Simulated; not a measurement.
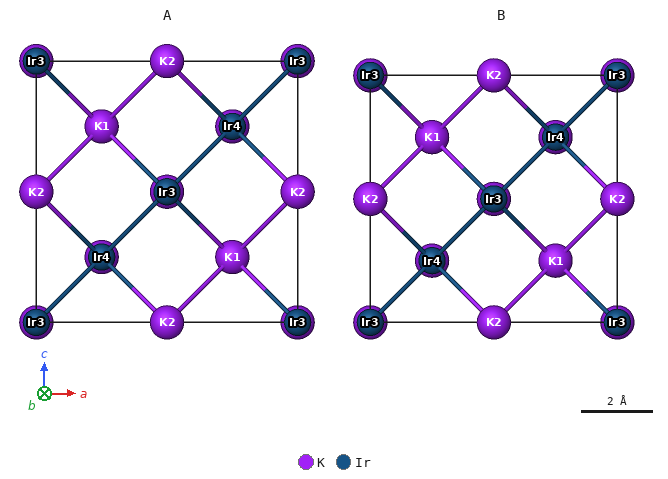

Two geometries of solid KIr (a generated structure, set up in Fd-3m) (coarse preliminary run), drawn at one scale. One is the start of a relaxation, the other its converged end. Style: ball-and-stick. Shown: the conventional cell (4 times the calculation's cell), along the b axis. Lengths and directions refer to the drawn axes.

Method: DFT PBE, scalar-relativistic, plane waves, PAW. Set-up: plane-wave cutoff 420 eV; k-point mesh 4 × 4 × 4; occupations gaussian; smearing width 0.1 eV; no spin polarisation; cell and atoms relaxed; force threshold 0.04 eV/Å; at most 70 steps.

### Which one is relaxed?

Structure B is the relaxed one. The atoms keep their places relative to the cell (all moves are under 0.005 Å). Cell: a = b = c 7.389 → 6.985 Å (−5.5 %). Volume −15.5 %. Near-neighbour distances that change, for instance: K1–Ir3 3.200 → 3.025 Å, K1–K2 3.200 → 3.025 Å, Ir3–Ir4 3.200 → 3.025 Å. The space group stays Fd-3m (No. 227). After 3 accepted moves (4 points after the start) the energy has fallen by 93.1 meV per atom. All forces vanish by symmetry, so only the cell relaxes. Pressure: −6.41 GPa at the start and −0.01 GPa at the end. The SCF was repeated once at an unchanged geometry on a basis and grid sized afresh for the cell, which shifted the energy by 0.8 meV per atom at most.

The PBE cell relaxation behind this (4 atoms in its input) took 6.7 s of wall time on one thread of Arm Neoverse V2, with a peak memory of 0.34 GiB. The command was `dft run input.yaml --threads 1 --pin off --max-ram 2048MiB --backend cpu --events-out ev --progress --plain --runs-dir out`. The host was shared, so the time is rough. The program was a development build.
